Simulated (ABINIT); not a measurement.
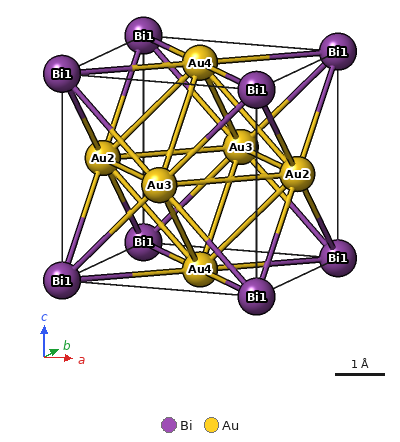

Figure 1. The structure as given in the input (ball-and-stick view of the cell of the calculation, seen slightly off an axis; atoms are numbered from 1 in the order of the input). An atom can appear more than once, as a periodic image. Near neighbours in the periodic cell (some may lie outside the picture): Bi has 12 Au at 3.09 Å; Au has 8 Au at 3.09 Å and 4 Bi at 3.09 Å.

# Single-point calculation of BiAu₃ (part 1 of 2)

- system: BiAu₃ (4 atoms in the cell)
- method: Kohn-Sham DFT of a periodic cell, LDA-PZ, HGH LDA semicore, no spin polarisation (ABINIT 10.8.3)

The structure was built on a prototype by a generator; it need not be a known phase.

Input:
```
# Pseudopotentials
pp_dirpath "./"
pseudos "Bi.hgh, Au_sc.hgh"

# Structure
acell 4.37602 4.37602 4.37602 Angstrom
rprim
     1.0000000000     0.0000000000     0.0000000000
     0.0000000000     1.0000000000     0.0000000000
     0.0000000000     0.0000000000     1.0000000000
ntypat 2
znucl 83 79
natom 4
typat 1 2 2 2
xred
     0.0000000000     0.0000000000     0.0000000000
     0.0000000000     0.5000000000     0.5000000000
     0.5000000000     0.0000000000     0.5000000000
     0.5000000000     0.5000000000     0.0000000000

# Plane-wave basis
ecut 27.0

# k points
kptopt 1
ngkpt 4 4 4
nshiftk 1
shiftk 0.0 0.0 0.0

# Exchange and correlation
ixc 2

# Bands and occupations
nband 23
occopt 3
tsmear 0.00183747

# SCF cycle
nstep 100
tolvrs 1.0e-10

# Output
iomode 3
prtwf 0
prteig 0
prtebands 0
prtvol 2
prtden 1
prtvha 1
prtvclmb 1
prtpot 1
prtelf 1
```

Command:
```bash
abinit run.abi > log 2>&1
```

Output:
```
.Version 10.8.3 of ABINIT
 Symmetries : space group Pm -3 m (#221); Bravais cP (primitive cubic)
================================================================================
 Values of the parameters that define the memory need of the present run
     intxc =       0    ionmov =       0      iscf =       7    lmnmax =       6
     lnmax =       6     mgfft =      40  mpssoang =       3    mqgrid =    3001
     natom =       4  nloc_mem =       1    nspden =       1   nspinor =       1
    nsppol =       1      nsym =      48    n1xccc =       0    ntypat =       2
    occopt =       3   xclevel =       1
       mpw =        3808          nfft =       64000          nkpt =          10
================================================================================
================================================================================

--------------------------------------------------------------------------------
------------- Echo of variables that govern the present computation ------------
--------------------------------------------------------------------------------
 -outvars: echo values of preprocessed input variables --------
            acell      8.2694793215E+00  8.2694793215E+00  8.2694793215E+00 Bohr
              amu      2.08980370E+02  1.96966540E+02
             ecut      2.70000000E+01 Hartree
              ixc           2
         kptrlatt        4    0    0      0    4    0      0    0    4
          kptrlen      3.30779173E+01
            natom           4
            nband          23
            ngfft          40      40      40
             nkpt          10
            nstep         100
             nsym          48
           ntypat           2
           occopt           3
        prtebands           0
           prteig           0
           prtelf           1
           prtpot           1
         prtvclmb           1
           prtvha           1
           prtvol           2
            prtwf           0
          spgroup         221
           tolvrs      1.00000000E-10
           tsmear      1.83747000E-03 Hartree
            typat      1  2  2  2
           xangst      0.0000000000E+00  0.0000000000E+00  0.0000000000E+00
                       0.0000000000E+00  2.1880100000E+00  2.1880100000E+00
                       2.1880100000E+00  0.0000000000E+00  2.1880100000E+00
                       2.1880100000E+00  2.1880100000E+00  0.0000000000E+00
            xcart      0.0000000000E+00  0.0000000000E+00  0.0000000000E+00
                       0.0000000000E+00  4.1347396607E+00  4.1347396607E+00
                       4.1347396607E+00  0.0000000000E+00  4.1347396607E+00
                       4.1347396607E+00  4.1347396607E+00  0.0000000000E+00
             xred      0.0000000000E+00  0.0000000000E+00  0.0000000000E+00
                       0.0000000000E+00  5.0000000000E-01  5.0000000000E-01
                       5.0000000000E-01  0.0000000000E+00  5.0000000000E-01
                       5.0000000000E-01  5.0000000000E-01  0.0000000000E+00
            znucl       83.00000   79.00000

================================================================================

 chkinp: Checking input parameters for consistency.

================================================================================
== DATASET  1 ==================================================================

--- !DatasetInfo
iteration_state: {dtset: 1, }
dimensions: {natom: 4, nkpt: 10, mband: 23, nsppol: 1, nspinor: 1, nspden: 1, mpw: 3808, }
cutoff_energies: {ecut:  27.0, pawecutdg:  -1.0, }
electrons: {nelect:   3.80000000E+01, charge:   0.00000000E+00, occopt:   3.00000000E+00, tsmear:   1.83747000E-03, }
meta: {optdriver: 0, ionmov: 0, optcell: 0, iscf: 7, paral_kgb: 0, }
...

 Exchange-correlation functional for the present dataset will be:
  LDA: Perdew-Zunger-Ceperley-Alder - ixc=2
  J.P.Perdew and A.Zunger, PRB 23, 5048 (1981)

 Real(R)+Recip(G) space primitive vectors, cartesian coordinates (Bohr,Bohr^-1):
 R(1)=  8.2694793  0.0000000  0.0000000  G(1)=  0.1209266  0.0000000  0.0000000
 R(2)=  0.0000000  8.2694793  0.0000000  G(2)=  0.0000000  0.1209266  0.0000000
 R(3)=  0.0000000  0.0000000  8.2694793  G(3)=  0.0000000  0.0000000  0.1209266
 Unit cell volume ucvol=  5.6550246E+02 bohr^3
 Angles (23,13,12)=  9.00000000E+01  9.00000000E+01  9.00000000E+01 degrees

 getcut: wavevector=  0.0000  0.0000  0.0000  ngfft=  40  40  40
         ecut(hartree)=     27.000   => boxcut(ratio)=   2.06793

--- Pseudopotential description ------------------------------------------------
- pspini: atom type   1  psp file is ./Bi.hgh
    3    1    2    0      2001   0.00000      pspcod,pspxc,lmax,lloc,mmax,r2well

 pspatm : COMMENT -
  the projectors are not normalized,
  so that the KB energies are not consistent with
  definition in PRB44, 8503 (1991).
  However, this does not influence the results obtained hereafter.

- pspini: atom type   2  psp file is ./Au_sc.hgh
    3    1    2    0      2001   0.00000      pspcod,pspxc,lmax,lloc,mmax,r2well

 pspatm : COMMENT -
  the projectors are not normalized,
  so that the KB energies are not consistent with
  definition in PRB44, 8503 (1991).
  However, this does not influence the results obtained hereafter.

   8.34403853E+03                                ecore*ucvol(ha*bohr**3)
--------------------------------------------------------------------------------

================================================================================

--- !BeginCycle
iteration_state: {dtset: 1, }
solver: {iscf: 7, nstep: 100, nline: 4, wfoptalg: 0, }
tolerances: {tolvrs: 1.00E-10, }
...

     iter   Etot(hartree)      deltaE(h)  residm     vres2
 ETOT  1  -103.28761068915    -1.033E+02 4.677E-01 6.018E+03
 ETOT  2  -105.05900075581    -1.771E+00 7.897E-03 1.212E+03
 ETOT  3  -105.49126365794    -4.323E-01 5.173E-03 9.671E+01
 ETOT  4  -105.51899310529    -2.773E-02 1.340E-03 8.622E+00
 ETOT  5  -105.52196223327    -2.969E-03 1.602E-04 7.905E-02
 ETOT  6  -105.52198478003    -2.255E-05 1.217E-04 1.760E-03
 ETOT  7  -105.52198533474    -5.547E-07 4.317E-05 2.451E-05
 ETOT  8  -105.52198534289    -8.151E-09 2.001E-05 2.746E-06
 ETOT  9  -105.52198534374    -8.547E-10 1.251E-05 1.311E-09
 ETOT 10  -105.52198534375    -5.031E-12 5.399E-06 1.116E-10
 ETOT 11  -105.52198534375    -3.553E-13 3.657E-06 4.649E-11

 At SCF step   11       vres2   =  4.65E-11 < tolvrs=  1.00E-10 =>converged.

 Compute ELF
--------------------------------------------------------------------------------

 Compute kinetic energy density

 Compute gradient of the electron density
 Electron Localization Function (ELF) [min:0;max:1]
)     Maximum=    8.0497E-01  at reduced coord.    0.8750    0.8750    0.9500
)     Minimum=    0.0000E+00  at reduced coord.    0.5000    0.5000    0.0000
   Integrated=    1.6643E+02

--------------------------------------------------------------------------------
 End of ELF section

 Cartesian components of stress tensor (hartree/bohr^3)
  sigma(1 1)=  2.37389432E-04  sigma(3 2)=  0.00000000E+00
  sigma(2 2)=  2.37389432E-04  sigma(3 1)=  0.00000000E+00
  sigma(3 3)=  2.37389432E-04  sigma(2 1)=  0.00000000E+00

--- !ResultsGS
iteration_state: {dtset: 1, }
comment   : Summary of ground state results
lattice_vectors:
- [  8.2694793,   0.0000000,   0.0000000, ]
- [  0.0000000,   8.2694793,   0.0000000, ]
- [  0.0000000,   0.0000000,   8.2694793, ]
lattice_lengths: [   8.26948,    8.26948,    8.26948, ]
lattice_angles: [ 90.000,  90.000,  90.000, ] # degrees, (23, 13, 12)
lattice_volume:   5.6550246E+02
convergence: {deltae: -3.553E-13, res2:  4.649E-11, residm:  3.657E-06, diffor: null, }
etotal    :  -1.05521985E+02
entropy   :   0.00000000E+00
fermie    :   4.82453067E-02
cartesian_stress_tensor: # hartree/bohr^3
- [  2.37389432E-04,   0.00000000E+00,   0.00000000E+00, ]
- [  0.00000000E+00,   2.37389432E-04,   0.00000000E+00, ]
- [  0.00000000E+00,   0.00000000E+00,   2.37389432E-04, ]
pressure_GPa:  -6.9842E+00
xred      :
- [  0.0000E+00,   0.0000E+00,   0.0000E+00, Bi]
- [  0.0000E+00,   5.0000E-01,   5.0000E-01, Au]
- [  5.0000E-01,   0.0000E+00,   5.0000E-01, Au]
- [  5.0000E-01,   5.0000E-01,   0.0000E+00, Au]
cartesian_forces: # hartree/bohr
- [ -0.00000000E+00,  -0.00000000E+00,  -0.00000000E+00, ]
- [ -0.00000000E+00,  -0.00000000E+00,  -0.00000000E+00, ]
- [ -0.00000000E+00,  -0.00000000E+00,  -0.00000000E+00, ]
- [ -0.00000000E+00,  -0.00000000E+00,  -0.00000000E+00, ]
force_length_stats: {min:   0.00000000E+00, max:   0.00000000E+00, mean:   0.00000000E+00, }
...

 Integrated electronic density in atomic spheres:
 ------------------------------------------------
 Atom  Sphere_radius  Integrated_density
    1        2.00000          1.40984716
    2        2.00000          7.68221982
    3        2.00000          7.68221982
    4        2.00000          7.68221982
================================================================================

 ----iterations are completed or convergence reached----
```

Time and hardware: the LDA-PZ single point behind this (4 atoms in its input) needed 24 s (wall time) on one thread of Arm Neoverse V2. The host was shared with other jobs.
